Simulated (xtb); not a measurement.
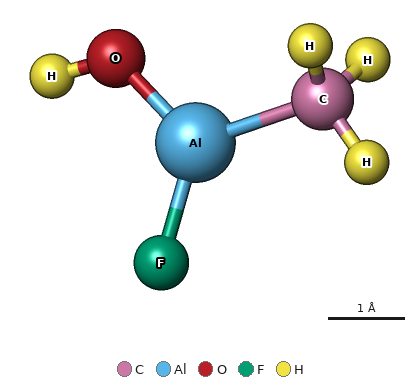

*The structure as given in the input (ball-and-stick view, seen at a tilt). Sticks mark near contacts.*

Bond lengths as drawn: Al–C 1.93 Å, Al–F 1.65 Å, Al–O 1.69 Å, C–H 1.09 Å and H–O 0.96 Å.

**Geometry relaxation of CH4AlFO (part 1 of 4)**

The run: geometry relaxation of CH4AlFO, SMILES [CH3][Al]([OH])[F]. Method and program: GFN1-xTB (xtb 6.7.1).

The geometry comes from this level: PBE0-D4/def2-TZVP.

The input (start.xyz)
```
8
CH4AlFO
C     -0.54050000     1.13700000    -0.10540000
Al     0.13360000    -0.66890000    -0.19860000
O      1.25520000    -1.22830000     0.93360000
F     -0.36600000    -1.70880000    -1.38330000
H      0.27290000     1.85900000    -0.22000000
H     -0.99880000     1.32950000     0.86850000
H     -1.28360000     1.33530000    -0.87980000
H      1.61950000    -2.11180000     0.92910000
```

Run on 1 thread of Intel Xeon (Emerald Rapids), 360 GiB of memory available, shared host.

Launched with:
```bash
xtb start.xyz --gfn1 -c 0 -u 0 --ohess vtight > xtb.out
```

The program's output
```
* xtb version 6.7.1
   ID    Z sym.   atoms
    1    6 C      1
    2   13 Al     2
    3    8 O      3
    4    9 F      4
    5    1 H      5-8

           -------------------------------------------------
          |                Calculation Setup                |
           -------------------------------------------------

          program call               : xtb start.xyz --gfn1 -c 0 -u 0 --ohess vtight
          coordinate file            : start.xyz
          omp threads                :                     1

########################################################################
[WARNING] Please study the warnings concerning your input carefully
-1- prog_main_parseArguments: The use of '--gfn1' is discouraged, please use '--gfn 1' next time
########################################################################

           -------------------------------------------------
          |                 G F N 1 - x T B                 |
           -------------------------------------------------

      * Hamiltonian:
        H0-scaling (s, p, d)           1.850000    2.250000    2.000000
        zeta-weighting                 0.000000
      * Dispersion:
        s8                             2.400000
        a1                             0.630000
        a2                             5.000000
        s9                             0.000000
      * Repulsion:
        kExp                           1.500000
        rExp                           1.000000
      * Coulomb:
        alpha                          2.000000
        third order                    atomic
        anisotropic                    false
      * Halogen bond correction:
        rad-scale                      1.300000
        damping                        0.440000

          ...................................................
          :                      SETUP                      :
          :.................................................:
          :  # basis functions                  30          :
          :  # atomic orbitals                  29          :
          :  # shells                           17          :
          :  # electrons                        24          :
          :  # halogen bonds                     0          :
          :  max. iterations                   250          :
          :  Hamiltonian                  GFN1-xTB          :
          :  restarted?                      false          :
          :  GBSA solvation                  false          :
          :  PC potential                    false          :
          :  electronic temp.          300.0000000     K    :
          :  accuracy                    1.0000000          :
          :  -> integral cutoff          0.2500000E+02      :
          :  -> integral neglect         0.1000000E-07      :
          :  -> SCF convergence          0.1000000E-05 Eh   :
          :  -> wf. convergence          0.2000000E-04 e    :
          :  Broyden damping             0.4000000          :
          :  net charge                          0          :
          :  unpaired electrons                  0          :
          ...................................................

 iter      E             dE          RMSdq      gap      omega  full diag
   1    -15.6124470 -0.156124E+02  0.676E+00    5.60       0.0  T
   2    -15.6160929 -0.364587E-02  0.412E+00    5.61       1.0  T
   3    -15.6163019 -0.209037E-03  0.173E-01    5.59       1.0  T
   4    -15.6163516 -0.496927E-04  0.729E-02    5.60       1.0  T
   5    -15.6163579 -0.630140E-05  0.593E-03    5.60       6.0  T
   6    -15.6163581 -0.208805E-06  0.238E-03    5.60      14.9  T
   7    -15.6163581 -0.155464E-07  0.518E-04    5.60      68.3  T
   8    -15.6163581 -0.734842E-09  0.325E-05    5.60    1087.2  T
   9    -15.6163581 -0.306777E-11  0.160E-05    5.60    2209.4  T

   *** convergence criteria satisfied after 9 iterations ***

         #    Occupation            Energy/Eh            Energy/eV
      -------------------------------------------------------------
         1        2.0000           -0.7929391             -21.5770
       ...           ...                  ...                  ...
         6        2.0000           -0.5303306             -14.4310
         7        2.0000           -0.5291366             -14.3985
         8        2.0000           -0.5119881             -13.9319
         9        2.0000           -0.5039749             -13.7139
        10        2.0000           -0.4945477             -13.4573
        11        2.0000           -0.4849266             -13.1955
        12        2.0000           -0.4558992             -12.4056 (HOMO)
        13                         -0.2502213              -6.8089 (LUMO)
        14                         -0.1365066              -3.7145
        15                         -0.1198185              -3.2604
        16                         -0.1151442              -3.1332
        17                         -0.0960786              -2.6144
       ...                                ...                  ...
        29                          0.9701391              26.3988
      -------------------------------------------------------------
                  HL-Gap            0.2056779 Eh            5.5968 eV
             Fermi-level           -0.3530602 Eh           -9.6073 eV

 SCC (total)                   0 d,  0 h,  0 min,  0.009 sec
 SCC setup                      ...        0 min,  0.000 sec (  1.123%)
 Dispersion                     ...        0 min,  0.000 sec (  0.393%)
 classical contributions        ...        0 min,  0.000 sec (  0.159%)
 integral evaluation            ...        0 min,  0.002 sec ( 24.936%)
 iterations                     ...        0 min,  0.002 sec ( 27.696%)
 molecular gradient             ...        0 min,  0.004 sec ( 43.683%)
 printout                       ...        0 min,  0.000 sec (  1.821%)

         :::::::::::::::::::::::::::::::::::::::::::::::::::::
         ::                     SUMMARY                     ::
         :::::::::::::::::::::::::::::::::::::::::::::::::::::
         :: total energy             -15.521246565714 Eh    ::
         :: gradient norm              0.013127382197 Eh/a0 ::
         :: HOMO-LUMO gap              5.596780104542 eV    ::
         ::.................................................::
         :: SCC energy               -15.616358148361 Eh    ::
         :: -> electrostatic           0.075831980774 Eh    ::
         :: repulsion energy           0.096754046023 Eh    ::
         :: dispersion energy         -0.001642463376 Eh    ::
         :: halogen bond corr.         0.000000000000 Eh    ::
         :: add. restraining           0.000000000000 Eh    ::
         :: total charge               0.000000000000 e     ::
         :::::::::::::::::::::::::::::::::::::::::::::::::::::

      -----------------------------------------------------------
     |                   =====================                   |
     |                        A N C O P T                        |
     |                   =====================                   |
     |               Approximate Normal Coordinate               |
     |                Rational Function Optimizer                |
      -----------------------------------------------------------
      -----------------------------------------------------------
     |                   =====================                   |
     |                        A N C O P T                        |
     |                   =====================                   |
     |               Approximate Normal Coordinate               |
     |                Rational Function Optimizer                |
      -----------------------------------------------------------

          ...................................................
          :                      SETUP                      :
          :.................................................:
          :   optimization level         verytight          :
          :   max. optcycles                   200          :
          :   ANC micro-cycles                  20          :
          :   degrees of freedom                18          :
          :.................................................:
          :   RF solver                   davidson          :
          :   write xtbopt.log                true          :
          :   linear?                        false          :
          :   energy convergence         0.1000000E-06 Eh   :
          :   grad. convergence          0.2000000E-03 Eh/α :
          :   maxmium RF displ.          1.0000000          :
          :   Hlow (freq-cutoff)         0.1000000E-01      :
          :   Hmax (freq-cutoff)         5.0000000          :
          :   S6 in model hess.         20.0000000          :
          ...................................................

generating ANC from exact Hessian ...
Using Lindh-Hessian (1995)
 Shifting diagonal of input Hessian by    3.5183224476301152E-003
 Lowest  eigenvalues of input Hessian
    0.000000    0.000000    0.000000    0.000000    0.000000    0.000000
    0.010000    0.014798    0.018610    0.040606    0.041663    0.051503
    0.080929    0.084631    0.121079    0.122975    0.211954    0.384508
 Highest eigenvalues
    0.733777    0.980882    1.046493    1.077241    1.425967    1.725757

........................................................................
.............................. CYCLE    1 ..............................
........................................................................

 iter      E             dE          RMSdq      gap      omega  full diag
   1    -15.6163581 -0.156164E+02  0.873E-07    5.60       0.0  T
   2    -15.6163581  0.532907E-14  0.415E-07    5.60   85121.0  T
   3    -15.6163581 -0.106581E-13  0.867E-08    5.60  100000.0  T
     SCC iter.                  ...        0 min,  0.001 sec
     gradient                   ...        0 min,  0.004 sec
 * total energy  :   -15.5212466 Eh     change       -0.7709389E-12 Eh
   gradient norm :     0.0131275 Eh/α   predicted     0.0000000E+00 (-100.00%)
   displ. norm   :     0.0639388 α      lambda       -0.5486129E-03
   maximum displ.:     0.0436767 α      in ANC's #5, #11, #12, ...

........................................................................
.............................. CYCLE    2 ..............................
........................................................................

 iter      E             dE          RMSdq      gap      omega  full diag
   1    -15.6153704 -0.156154E+02  0.304E-02    5.57       0.0  T
   2    -15.6153764 -0.605870E-05  0.808E-03    5.57       4.4  T
   3    -15.6153768 -0.421452E-06  0.416E-03    5.57       8.5  T
   4    -15.6153769 -0.122726E-07  0.129E-03    5.57      27.4  T
   5    -15.6153769 -0.294850E-09  0.301E-04    5.57     117.4  T
   6    -15.6153769 -0.117188E-09  0.519E-05    5.57     681.6  T
   7    -15.6153769 -0.310152E-11  0.376E-06    5.57    9391.1  T
     SCC iter.                  ...        0 min,  0.002 sec
     gradient                   ...        0 min,  0.004 sec
 * total energy  :   -15.5216949 Eh     change       -0.4483309E-03 Eh
   gradient norm :     0.0105039 Eh/α   predicted    -0.2754274E-03 ( -38.57%)
   displ. norm   :     0.1308944 α      lambda       -0.8802358E-03
   maximum displ.:     0.0779117 α      in ANC's #11, #5, #12, ...

........................................................................
.............................. CYCLE    3 ..............................
........................................................................

 iter      E             dE          RMSdq      gap      omega  full diag
   1    -15.6139477 -0.156139E+02  0.658E-02    5.52       0.0  T
   2    -15.6139758 -0.281197E-04  0.190E-02    5.53       1.9  T
   3    -15.6139776 -0.171211E-05  0.100E-02    5.52       3.5  T
   4    -15.6139776 -0.641391E-07  0.300E-03    5.52      11.8  T
   5    -15.6139776 -0.389539E-08  0.717E-04    5.52      49.3  T
   6    -15.6139776 -0.657810E-09  0.359E-05    5.52     983.5  T
   7    -15.6139776 -0.147615E-11  0.845E-06    5.52    4184.9  T
     SCC iter.                  ...        0 min,  0.001 sec
     gradient                   ...        0 min,  0.004 sec
 * total energy  :   -15.5222174 Eh     change       -0.5224751E-03 Eh
   gradient norm :     0.0079221 Eh/α   predicted    -0.4476592E-03 ( -14.32%)
   displ. norm   :     0.0440755 α      lambda       -0.1637687E-03
   maximum displ.:     0.0242021 α      in ANC's #7, #12, #11, ...

........................................................................
.............................. CYCLE    4 ..............................
........................................................................

 iter      E             dE          RMSdq      gap      omega  full diag
   1    -15.6142915 -0.156143E+02  0.191E-02    5.53       0.0  T
   2    -15.6142934 -0.191251E-05  0.719E-03    5.53       4.9  T
   3    -15.6142935 -0.438398E-07  0.395E-03    5.53       9.0  T
   4    -15.6142935 -0.479432E-08  0.850E-04    5.53      41.6  T
   5    -15.6142935 -0.148933E-08  0.158E-04    5.53     224.4  T
   6    -15.6142935 -0.375664E-10  0.155E-05    5.53    2274.4  T
     SCC iter.                  ...        0 min,  0.001 sec
     gradient                   ...        0 min,  0.004 sec
 * total energy  :   -15.5223473 Eh     change       -0.1299293E-03 Eh
   gradient norm :     0.0068468 Eh/α   predicted    -0.8204228E-04 ( -36.86%)
   displ. norm   :     0.0852176 α      lambda       -0.2772572E-03
   maximum displ.:     0.0562031 α      in ANC's #7, #12, #11, ...

........................................................................
.............................. CYCLE    5 ..............................
........................................................................

 iter      E             dE          RMSdq      gap      omega  full diag
   1    -15.6153083 -0.156153E+02  0.289E-02    5.55       0.0  T
   2    -15.6153102 -0.196258E-05  0.142E-02    5.55       2.5  T
   3    -15.6153102 -0.791230E-08  0.596E-03    5.55       5.9  T
   4    -15.6153102 -0.503297E-08  0.278E-04    5.55     127.1  T
   5    -15.6153102 -0.515410E-09  0.782E-05    5.55     452.0  T
   6    -15.6153102 -0.125198E-10  0.286E-05    5.55    1236.8  T
     SCC iter.                  ...        0 min,  0.001 sec
     gradient                   ...        0 min,  0.004 sec
 * total energy  :   -15.5225438 Eh     change       -0.1964626E-03 Eh
   gradient norm :     0.0056518 Eh/α   predicted    -0.1396337E-03 ( -28.93%)
   displ. norm   :     0.0975731 α      lambda       -0.2055939E-03
   maximum displ.:     0.0631840 α      in ANC's #7, #5, #3, ...

........................................................................
.............................. CYCLE    6 ..............................
........................................................................
```

The xtb run behind this (8 atoms in its input) took 0.5 s on one thread of Intel Xeon Platinum 8559C (Emerald Rapids). The machine was shared with other jobs.
